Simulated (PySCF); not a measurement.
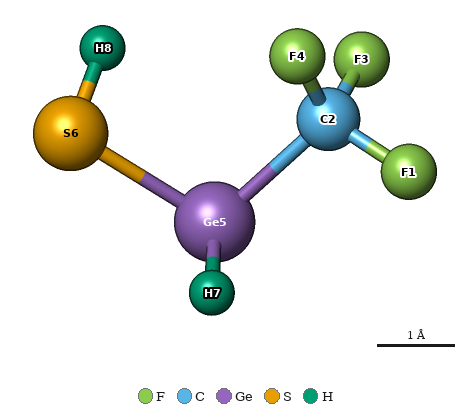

Figure 1. The structure (ball-and-stick view, seen at a tilt; atoms are numbered from 1 in the order of the input). Sticks mark near contacts. Bond lengths as drawn: C–F 1.34 Å, C–Ge 2.10 Å, Ge–H 1.58 Å, Ge–S 2.24 Å and H–S 1.33 Å.

**EPR calculation, with input and output: CH2F3GeS**

CH2F3GeS, multiplicity 2, SMILES F[C](F)(F)[GeH][SH], computed with UKS B3LYP, def2-TZVP-core on Ge, pcH-1 on C F H S, non-relativistic, mean-field spin-orbit, GIAO (PySCF 2.14.0).

It belongs to a series of runs on one base structure; here: H removed from Ge.

Input file
```
{"job": {"kind": "epr", "basis": "pcH-1"}, "charge": 0, "multiplicity": 2}
F     -2.122739     0.526938     0.170141
C     -1.015438    -0.225825     0.200361
F     -1.363305    -1.475008    -0.151525
F     -0.605627    -0.279721     1.477505
Ge     0.415523     0.595659    -1.094347
S      2.340798     0.025983    -0.097931
H      0.346004     2.093033    -0.607558
H      2.013840    -1.251647     0.078788
```

The first line tells a small driver script what to run in PySCF; the rest is the geometry in Å.

Run on 1 CPU thread, shared host.

Command:
```bash
OMP_NUM_THREADS=1 python <driver script> task.json out
```

The program's output
```
UKS, coarse grid
  cycle   1  E = -2813.89738404  |g| = 1.46e+00
  cycle   2  E = -2813.48467148  |g| = 1.47e+00
  cycle   3  E = -2813.99889901  |g| = 4.89e-01
  cycle   4  E = -2814.09123599  |g| = 1.24e-01
  cycle   5  E = -2814.09850243  |g| = 3.69e-02
  cycle   6  E = -2814.09918329  |g| = 1.62e-02
  cycle   7  E = -2814.09926088  |g| = 2.80e-03
  cycle   8  E = -2814.09926854  |g| = 1.32e-03
  cycle   9  E = -2814.09927112  |g| = 7.82e-04
UKS, final grid
  cycle   1  E = -2814.09927075  |g| = 1.09e-03
  cycle   2  E = -2814.09927004  |g| = 1.85e-03
  cycle   3  E = -2814.09927120  |g| = 1.04e-04
  cycle   4  E = -2814.09927121  |g| = 4.13e-05
  cycle   5  E = -2814.09927121  |g| = 1.98e-05
E = -2814.09927121 Eh   <S^2> = 0.7534 (exact 0.7500)
g shifts (ppm)      1          2          3
  rmc          -202       -202       -202
  gc             14         27         18
  oz_so         210       8146      29075
  total          22       7971      28891
hyperfine (MHz)  atom isotope    a_iso     a_fc   dipolar eigenvalues
    0   19F      30.42      31.03    -29.44    -28.63     58.08
    1   13C     122.97     123.03     -9.82     -9.50     19.32
    2   19F     -11.98     -11.59     -6.78     -4.64     11.42
    3   19F      67.23      67.29    -51.85    -50.26    102.11
    4  73Ge    -271.88    -274.05    -49.46     24.02     25.44
    5   33S       6.68       5.26    -27.75    -24.66     52.41
    6    1H     165.38     165.29     -4.10     -1.22      5.33
    7    1H      -9.39      -9.70     -5.61     -0.31      5.93
```

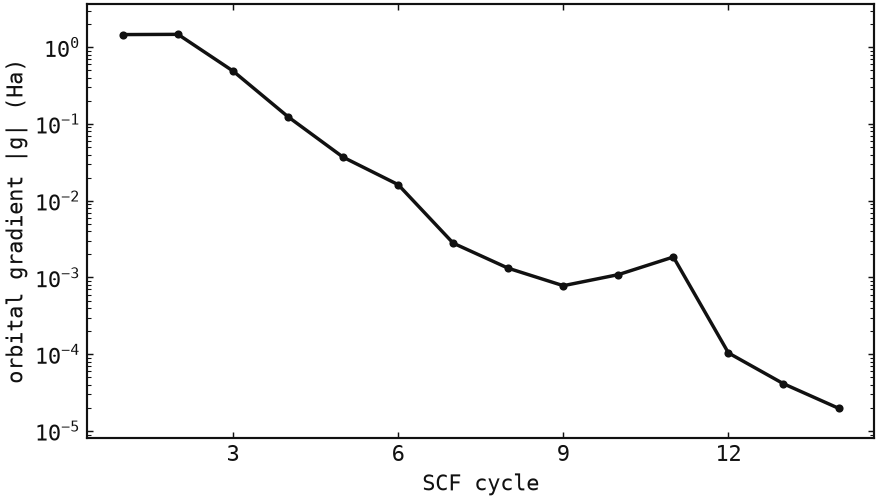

Figure 2. Convergence of the self-consistent field: orbital gradient |g| against the SCF cycle. All cycles printed in the log are drawn one after another.

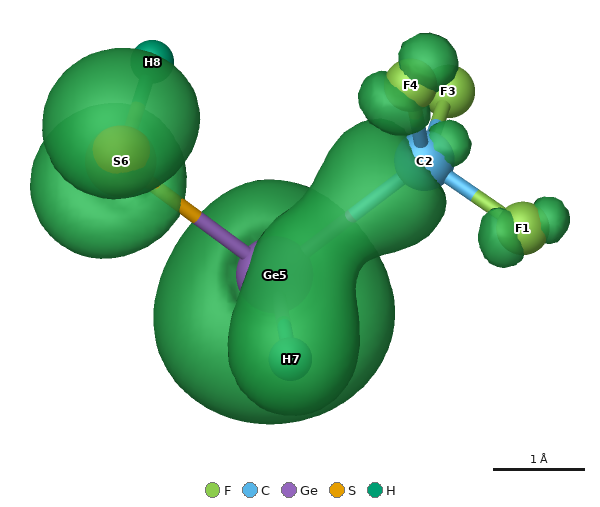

Figure 3. Isosurfaces of the spin density (α minus β) at +0.015 (green) and −0.015 e/Å³ (red), seen at a tilt. The unpaired spin (1 electron) lies mostly on Ge5 (about 0.6), S6 (about 0.2), C2 (about 0.1) and H7 (about 0.1), in electrons by Hirshfeld's partition.

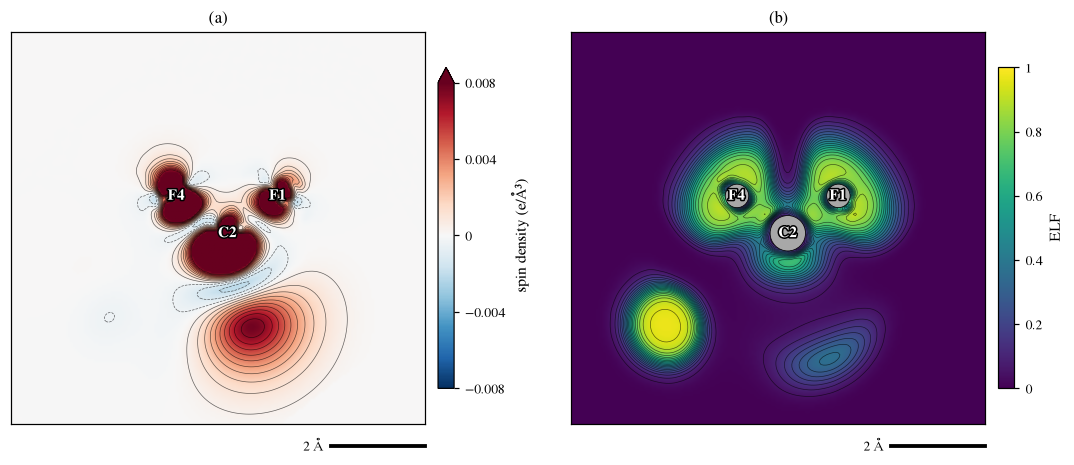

Figure 4. (a) spin density; (b) ELF on the plane of atoms F1, C2 and F4. Grey discs, where drawn, cover atomic cores. C–F (1.34 Å): the ELF peaks at about 0.85 between the atoms, which marks a polar covalent bond. The unpaired spin (1 electron) lies mostly on Ge5 (about 0.6), S6 (about 0.2), C2 (about 0.1) and H7 (about 0.1), in electrons by Hirshfeld's partition.

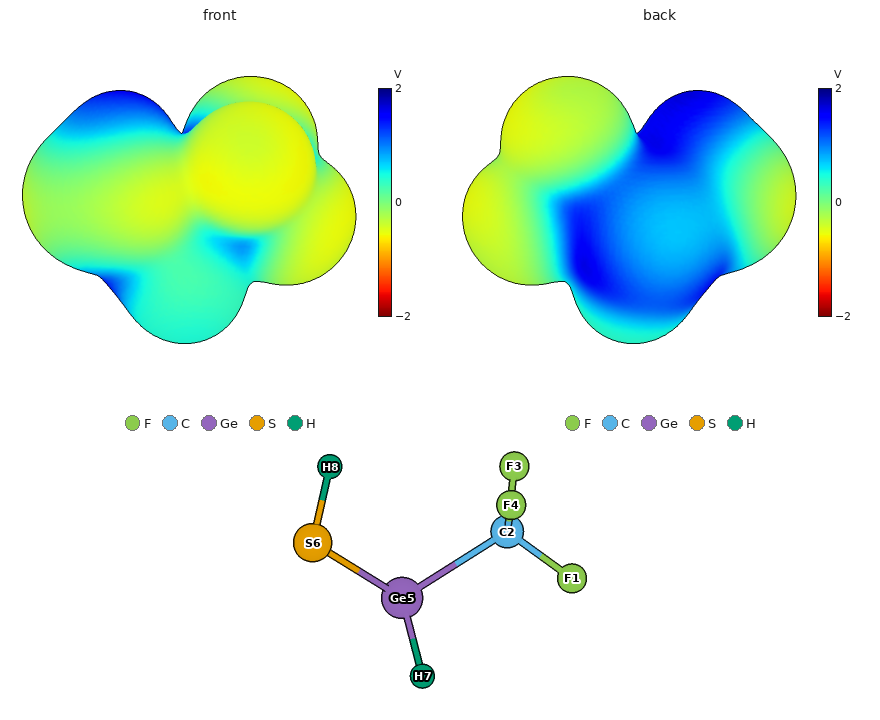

Figure 5. The molecular electrostatic potential painted on the density surface at 0.002 e/bohr³, seen at a tilt and from behind; red is negative and blue positive. The bare structure is drawn below in the same view.

Results in brief

| quantity | value |
| --- | --- |
| outcome | converged |
| total energy | −2814.099271 hartree |
| ⟨S²⟩ | 0.753 |
| isotropic g | 2.0146 |
| wall time | 91 s |
| peak memory | 0.97 GiB |

Hardware: one thread of Arm Neoverse V2. The machine was shared with other jobs.
